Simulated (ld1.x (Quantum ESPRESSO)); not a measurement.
**Gallium: generating and testing a PAW potential**

Do these settings give a usable potential? It is generated, then checked for transferability, scattering, ghosts and hardness.

Method: ld1.x (Quantum ESPRESSO) 7.5, PBE, scalar-relativistic.

**1. Starting point**

The settings as typed:

```json
{
  "element": "gallium (Ga, Z = 31)",
  "type": "PAW",
  "frozen core": "[Ar] 3d10",
  "valence charge": "3",
  "reference configuration": "4s2 4p0 (charge +1)",
  "partial waves": "4s (bound): rcut 1.45, rcutus 1.60 bohr; 4s channel at -0.85 Ry: rcut 1.45, rcutus 1.60 bohr; 4p (bound, empty): rcut 1.80, rcutus 2.10 bohr; 4p channel at -0.35 Ry: rcut 1.80, rcutus 2.10 bohr; 4d channel at -0.05 Ry: rc 1.75 bohr",
  "local potential": "the d channel",
  "core correction": "Bessel-smoothed model core inside 1.45 bohr",
  "augmentation charge": "PSQ, inside the norm-conserving radii"
}
```

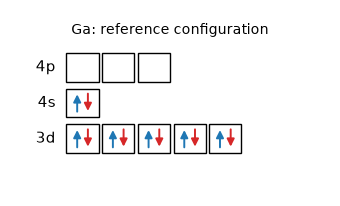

The outer shells as boxes. The arrows follow Hund's rule for the drawing; the calculation itself is spin-unpolarised.

**2. The generation run**

Input file Ga.in:

```
 &input
   title='Ga', zed=31., rel=1, dft='PBE', iswitch=3,
   config='[Ar] 3d10 4s2 4p0 4d-2',
   nld=3, rlderiv=2.30, eminld=-3.0, emaxld=5.0, deld=0.02
 /
 &inputp
   pseudotype=3, lpaw=.true., tm=.true., lloc=2,
   nlcc=.true., new_core_ps=.true., rcore=1.45,
   which_augfun='PSQ', rmatch_augfun_nc=.true.,
   file_pseudopw='Ga.UPF', file_wfcaegen='ae.wfc', file_wfcncgen='nc.wfc', file_beta='beta', file_chi='chi', file_wfcusgen='us.wfc'
 /
5
4S  1  0   2.00   0.00  1.45  1.60  0.0
4S  1  0   0.00  -0.85  1.45  1.60  0.0
4P  2  1   0.00   0.00  1.80  2.10  0.0
4P  2  1   0.00  -0.35  1.80  2.10  0.0
4D  3  2  -2.00  -0.05  1.75  1.75  0.0
 &test
   configts(1)='4s2 4p0'
 /
```

On the command line:

```sh
ld1.x < Ga.in > Ga.out
```

Output in Ga.out (without the banner and most projector matrices):

```text
     Program LD1 v.7.5
     --------------------------- All-electron run ----------------------------

     Ga
     scalar relativistic calculation

     atomic number is 31.00
     dft =PBE   lsd =0 sic =0 latt =0  beta=0.20 tr2=1.0E-14
     Exchange-correlation= PBE
                           (   1   4   3   4   0   0   0)
     mesh =1205 r(mesh) = 101.09016 a.u. xmin = -7.00 dx = 0.01250
     1 Ry =  13.60569312 eV, c = 137.03599908

     n l     nl                  e(Ry)          e(Ha)          e(eV)
     1 0     1S 1( 2.00)      -752.5018      -376.2509    -10238.3081
     2 0     2S 1( 2.00)       -93.3869       -46.6935     -1270.5938
     2 1     2P 1( 6.00)       -81.3714       -40.6857     -1107.1147
     3 0     3S 1( 2.00)       -11.4956        -5.7478      -156.4063
     3 1     3P 1( 6.00)        -7.8749        -3.9375      -107.1435
     3 2     3D 1(10.00)        -2.0155        -1.0077       -27.4221
     4 0     4S 1( 2.00)        -1.2003        -0.6002       -16.3315
     4 1     4P 1( 0.00)        -0.6665        -0.3332        -9.0678

     final scf error:  8.6E-16 reached in  30 iterations

     Etot =   -3887.461073 Ry,   -1943.730537 Ha,  -52891.602393 eV

     Ekin =    3953.595456 Ry,    1976.797728 Ha,   53791.406505 eV
     Encl =   -9350.328861 Ry,   -4675.164431 Ha, -127217.705088 eV
     Eh   =    1659.851181 Ry,     829.925591 Ha,   22583.425801 eV
     Exc  =    -150.578849 Ry,     -75.289425 Ha,   -2048.729611 eV

     normalization and overlap integrals

     s(1S/1S) =  1.000000  <r> =   0.0486  <r2> =    0.0032  r(max) =   0.0319
     s(2S/2S) =  1.000000  <r> =   0.2178  <r2> =    0.0560  r(max) =   0.1833
     s(2P/2P) =  1.000000  <r> =   0.1907  <r2> =    0.0446  r(max) =   0.1464
     s(3S/3S) =  1.000000  <r> =   0.6519  <r2> =    0.4907  r(max) =   0.5647
     s(3P/3P) =  1.000000  <r> =   0.6792  <r2> =    0.5443  r(max) =   0.5647
     s(3D/3D) =  1.000000  <r> =   0.8075  <r2> =    0.8524  r(max) =   0.5305
     s(4S/4S) =  1.000000  <r> =   2.2170  <r2> =    5.6519  r(max) =   1.8515
     s(4P/4P) =  1.000000  <r> =   2.8611  <r2> =    9.5287  r(max) =   2.3187

     ------------------------ End of All-electron run ------------------------

     --------------------- Generating PAW atomic setup --------------------

      Generating local pot.: lloc=2, matching radius rcloc =   1.7500

      Computing core charge for nlcc:

       r > 1.46 : true rho core
      Core charge pseudized with two Bessel functions
      Integrated core pseudo-charge :   8.87
      Wfc-us  4S rcutus= 1.594  Estimated cut-off energy=    16.56 Ry
      Wfc-us  4S rcutus= 1.594  Estimated cut-off energy=    16.97 Ry
      Wfc-us  4P rcutus= 2.098  Estimated cut-off energy=    16.71 Ry
      Wfc-us  4P rcutus= 2.098  Estimated cut-off energy=    17.18 Ry

     Required augmentation: PSQ   radius:    2.100000

     Q pseudized with Bessel functions
     Expected ecutrho=      93.5611 due to l1=  0   l2=  1

     Estimated PAW energy = -152.881550 Ryd

     The PAW screened D coefficients
    -1.14019    -1.16675     0.00000     0.00000
    -1.16675    -1.19318     0.00000     0.00000
     0.00000     0.00000    -0.55037    -0.54716
     0.00000     0.00000    -0.54716    -0.54388

     The PAW descreened D coefficients (US)
     0.32990     0.32718     0.00000     0.00000
     0.32718     0.32247     0.00000     0.00000
     0.00000     0.00000    -0.01067    -0.04750
     0.00000     0.00000    -0.04750    -0.08417

     ------------------- End of pseudopotential generation -------------------

     [... the all-electron block is printed once more ...]


     Computing logarithmic derivative in   2.30431
     Computing logarithmic derivative in   2.30431
     Computing the partial wave expansion
     R is outside the sphere for l=    0 j= 0.00
     R is outside the sphere for l=    0 j= 0.00
     R is outside the sphere for l=    1 j= 0.00
     R is outside the sphere for l=    1 j= 0.00
       no projector for channel:   2

     ---------------------- Testing the pseudopotential ----------------------

     Ga
     scalar relativistic calculation

     atomic number is 31.00   valence charge is  3.00
     dft = SLA  PW   PBX  PBC   lsd =0 sic =0 latt =0  beta=0.20 tr2=1.0E-14
     mesh =1205 r(mesh) = 101.09016 xmin = -7.00 dx = 0.01250

     n l     nl             e AE (Ry)        e PS (Ry)    De AE-PS (Ry)
     1 0     4S   1( 2.00)       -1.20034       -1.20034        0.00000
     2 1     4P   1( 0.00)       -0.66647       -0.66647        0.00000

     eps = 2.3E-16  iter =  3

     Etot =   -3887.461073 Ry,   -1943.730537 Ha,  -52891.602393 eV
     Etotps =  -152.881557 Ry,     -76.440779 Ha,   -2080.059552 eV

     Ekin =       8.663469 Ry,       4.331734 Ha,     117.872497 eV
     Encl =     -12.595636 Ry,      -6.297818 Ha,    -171.372358 eV
     Ehrt =       1.629458 Ry,       0.814729 Ha,      22.169903 eV
     Ecxc =    -150.578848 Ry,     -75.289424 Ha,   -2048.729593 eV
     (Ecc =     -13.798413 Ry,      -6.899207 Ha,    -187.736977 eV)

     ---------------------- End of pseudopotential test ----------------------
```

It took 1.3 s on 1 thread of Neoverse-V2, shared host. (Generation and the later configuration tests together.)

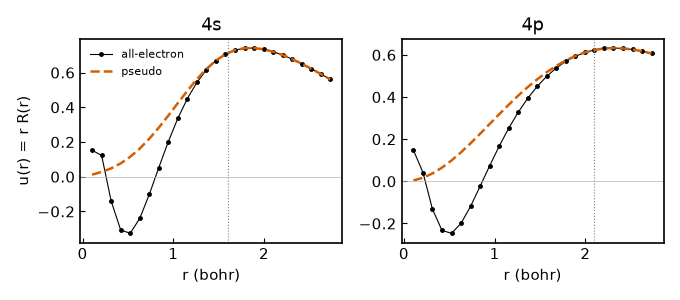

All-electron and pseudo partial waves (4s, 4p), with the matching radii dotted. The curves join 26 sampled radii, too few to resolve the innermost nodes.

**3. Configuration tests**

Input file Ga.test.in:

```
 &input
   title='Ga', zed=31., rel=1, dft='PBE', iswitch=2,
   config='[Ar] 3d10 4s2 4p0 4d-2'
 /
 &test
   file_pseudo='Ga.UPF', nconf=8,
   configts(1)='4s2 4p0',
   configts(2)='4s2 4p1',
   configts(3)='4s1 4p0',
   configts(4)='4s2 4p0.5',
   configts(5)='4s1 4p1',
   configts(6)='4s2 4p1.3',
   configts(7)='4s1 4p2',
   configts(8)='4s0 4p3'
 /
```

On the command line:

```sh
ld1.x < Ga.test.in > Ga.test.out
```

Ga.test.out, the pseudopotential blocks:

```text
     ---------------------- Testing the pseudopotential ----------------------

     Ga
     scalar relativistic calculation

     atomic number is 31.00   valence charge is  3.00
     dft =SLA  PW   PBX  PBC   lsd =0 sic =0 latt =0  beta=0.20 tr2=1.0E-14
     mesh =1205 r(mesh) = 101.09016 xmin = -7.00 dx = 0.01250

     n l     nl             e AE (Ry)        e PS (Ry)    De AE-PS (Ry)
     1 0     4S   1( 2.00)       -1.20034       -1.20034        0.00000
     2 1     4P   1( 0.00)       -0.66647       -0.66647        0.00000

     eps = 2.3E-16  iter =  3

     Etot =   -3887.461073 Ry,   -1943.730537 Ha,  -52891.602393 eV
     Etotps =  -152.881557 Ry,     -76.440779 Ha,   -2080.059552 eV

     Ekin =       8.663469 Ry,       4.331734 Ha,     117.872497 eV
     Encl =     -12.595636 Ry,      -6.297818 Ha,    -171.372358 eV
     Ehrt =       1.629458 Ry,       0.814729 Ha,      22.169903 eV
     Ecxc =    -150.578848 Ry,     -75.289424 Ha,   -2048.729593 eV
     (Ecc =     -13.798413 Ry,      -6.899207 Ha,    -187.736977 eV)

     ---------------------- End of pseudopotential test ----------------------

     ---------------------- Testing the pseudopotential ----------------------

     Ga
     [...]
     n l     nl             e AE (Ry)        e PS (Ry)    De AE-PS (Ry)
     1 0     4S   1( 2.00)       -0.65769       -0.65501       -0.00268
     2 1     4P   1( 1.00)       -0.18956       -0.18872       -0.00084

     eps = 3.0E-16  iter =  7

     Etot =   -3887.879138 Ry,   -1943.939569 Ha,  -52897.290452 eV
     Etotps =  -153.298835 Ry,     -76.649418 Ha,   -2085.736911 eV
     dEtot_ae =      -0.418065 Ry
     dEtot_ps =      -0.417278 Ry,   Delta E=      -0.000786 Ry

     [...]
     ---------------------- End of pseudopotential test ----------------------

     ---------------------- Testing the pseudopotential ----------------------

     Ga
     [...]
     n l     nl             e AE (Ry)        e PS (Ry)    De AE-PS (Ry)
     1 0     4S   1( 1.00)       -1.91606       -1.93550        0.01944  !
     2 1     4P   1( 0.00)       -1.30377       -1.31703        0.01326  !

     eps = 2.5E-15  iter =  5

     Etot =   -3885.908206 Ry,   -1942.954103 Ha,  -52870.474558 eV
     Etotps =  -151.320004 Ry,     -75.660002 Ha,   -2058.813543 eV
     dEtot_ae =       1.552867 Ry
     dEtot_ps =       1.561553 Ry,   Delta E=      -0.008686 Ry

     [...]
     ---------------------- End of pseudopotential test ----------------------

     ---------------------- Testing the pseudopotential ----------------------

     Ga
     [...]
     n l     nl             e AE (Ry)        e PS (Ry)    De AE-PS (Ry)
     1 0     4S   1( 2.00)       -0.91338       -0.91116       -0.00223
     2 1     4P   1( 0.50)       -0.41320       -0.41215       -0.00105

     eps = 1.9E-17  iter =  7

     Etot =   -3887.729917 Ry,   -1943.864958 Ha,  -52895.260192 eV
     Etotps =  -153.150106 Ry,     -76.575053 Ha,   -2083.713347 eV
     dEtot_ae =      -0.268843 Ry
     dEtot_ps =      -0.268549 Ry,   Delta E=      -0.000294 Ry

     [...]
     ---------------------- End of pseudopotential test ----------------------

     ---------------------- Testing the pseudopotential ----------------------

     Ga
     [...]
     n l     nl             e AE (Ry)        e PS (Ry)    De AE-PS (Ry)
     1 0     4S   1( 1.00)       -1.28054       -1.28602        0.00548  !
     2 1     4P   1( 1.00)       -0.73071       -0.73348        0.00277

     eps = 1.6E-15  iter =  7

     Etot =   -3886.919219 Ry,   -1943.459609 Ha,  -52884.230082 eV
     Etotps =  -152.338297 Ry,     -76.169149 Ha,   -2072.668126 eV
     dEtot_ae =       0.541855 Ry
     dEtot_ps =       0.543260 Ry,   Delta E=      -0.001405 Ry

     [...]
     ---------------------- End of pseudopotential test ----------------------

     ---------------------- Testing the pseudopotential ----------------------

     Ga
     [...]
     n l     nl             e AE (Ry)        e PS (Ry)    De AE-PS (Ry)
     1 0     4S   1( 2.00)       -0.52577       -0.52335       -0.00242
     2 1     4P   1( 1.30)       -0.07511       -0.07468       -0.00043

     eps = 3.9E-15  iter =  7

     Etot =   -3887.918382 Ry,   -1943.959191 Ha,  -52897.824395 eV
     Etotps =  -153.337890 Ry,     -76.668945 Ha,   -2086.268280 eV
     dEtot_ae =      -0.457309 Ry
     dEtot_ps =      -0.456333 Ry,   Delta E=      -0.000976 Ry

     [...]
     ---------------------- End of pseudopotential test ----------------------

     ---------------------- Testing the pseudopotential ----------------------

     Ga
     [...]
     n l     nl             e AE (Ry)        e PS (Ry)    De AE-PS (Ry)
     1 0     4S   1( 1.00)       -0.73819       -0.73912        0.00094
     2 1     4P   1( 2.00)       -0.24611       -0.24610       -0.00000

     eps = 5.4E-15  iter =  9

     Etot =   -3887.398627 Ry,   -1943.699314 Ha,  -52890.752772 eV
     Etotps =  -152.818729 Ry,     -76.409364 Ha,   -2079.204724 eV
     dEtot_ae =       0.062446 Ry
     dEtot_ps =       0.062829 Ry,   Delta E=      -0.000383 Ry

     [...]
     ---------------------- End of pseudopotential test ----------------------

     ---------------------- Testing the pseudopotential ----------------------

     Ga
     [...]
     n l     nl             e AE (Ry)        e PS (Ry)    De AE-PS (Ry)
     1 0     4S   1( 0.00)       -0.80735       -0.81202        0.00466
     2 1     4P   1( 3.00)       -0.29537       -0.29633        0.00096

     eps = 9.1E-15  iter = 13

     Etot =   -3886.896388 Ry,   -1943.448194 Ha,  -52883.919461 eV
     Etotps =  -152.314118 Ry,     -76.157059 Ha,   -2072.339150 eV
     dEtot_ae =       0.564685 Ry
     dEtot_ps =       0.567439 Ry,   Delta E=      -0.002754 Ry

     [...]
     ---------------------- End of pseudopotential test ----------------------
```

The tests as a table, with energies relative to 4s2 4p0.

| valence configuration | charge | ΔE all-electron (eV) | error AE − PS (meV) |
| --- | --- | --- | --- |
| 4s2 4p1 | 0 | -5.688 | -11 |
| 4s1 4p0 | +2 | 21.128 | -118 |
| 4s2 4p0.5 | +0.5 | -3.658 | -4.0 |
| 4s1 4p1 | +1 | 7.372 | -19 |
| 4s2 4p1.3 | -0.3 | -6.222 | -13 |
| 4s1 4p2 | 0 | 0.850 | -5.2 |
| 4s0 4p3 | 0 | 7.683 | -37 |

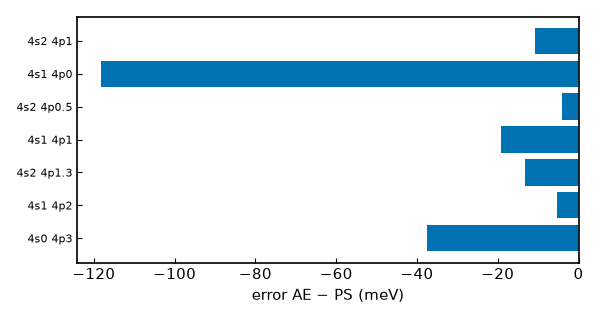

Error of the potential in each test configuration.

**4. Scattering by logarithmic derivatives**

Taken from the files of the generation run. The phase is arctan(r·u′/u) with u = r·R, unwrapped, with energies in Ry. A pole is an energy at which the radial function vanishes at the test radius. The pseudo phase is shifted by a multiple of π to meet the all-electron one at the reference energy. Levels narrower than the energy grid can be missing from the poles. Left out: s, where the overlap operator is not positive , so their phases aren't trusted. The last column is the largest difference on the grid between −1 and +1 Ry.

| channel | radius (bohr) | reference (Ry) | poles AE | poles PS | window around the reference with phases within 0.05 rad (Ry) | largest difference near zero (rad) |
| --- | --- | --- | --- | --- | --- | --- |
| p | 2.30 | -0.67 | 1.93 | 1.93 | the whole range | 0.000 |
| d | 2.30 | -0.05 | -1.94, 4.19 | 0.57 | -1.3 to 0.2 | 2.450 |

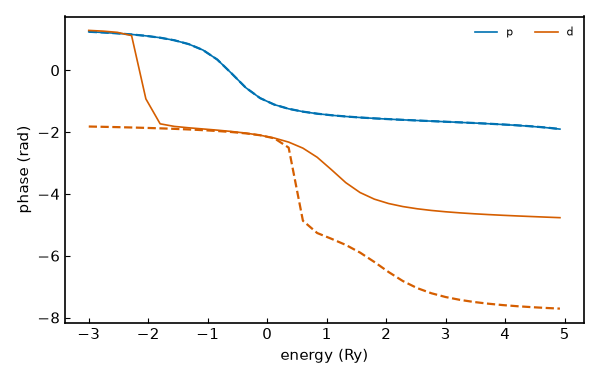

Phases by channel: all-electron solid, pseudo dashed.

**5. Plane-wave convergence, by spherical Bessel functions**

A separate test, outside the generator: the pseudo-atom's Hamiltonian at the reference potential is diagonalised in spherical Bessel functions j_l(qr) that vanish at 20 bohr, with q² up to the cutoff.

No cutoffs are read. The overlap operator is not positive in s (lowest eigenvalue -2.196), so the test is not defined there. Ghost test: ghost state, bound below the all-electron valence or empty levels of the same l: p at -50.0 eV (s not tested).

**6. Outcome**

```
                                                quantity                  value
                                                 cutoffs         not determined
                                            bound ghosts         p at -50.03 eV
                            largest test error (AE − PS)  -118 meV, for 4s1 4p0
largest phase difference near zero energy, channels read              2.450 rad
         lowest eigenvalue of the overlap (Bessel basis)             -2.196 (s)
               density cutoff estimated by the generator                  94 Ry
```

A bound ghost (p) makes it unfit for use: electrons can fall into a state that the atom doesn't have. The overlap operator is not positive definite in s, so a plane-wave run would break down once the basis is large enough. The worst unpolarised test, 4s1 4p0, is off by 118 meV on 21.1 eV; by total energies transferability rates as poor. No cutoffs are read. Of the channels read, d scatters worst near zero energy, by up to 2.45 rad. The pseudo curves have a pole with no partner nearby in the atom's: d at 0.57 Ry. At positive energy that is a spurious or a displaced resonance. All of this concerns the isolated atom, not yet a solid.
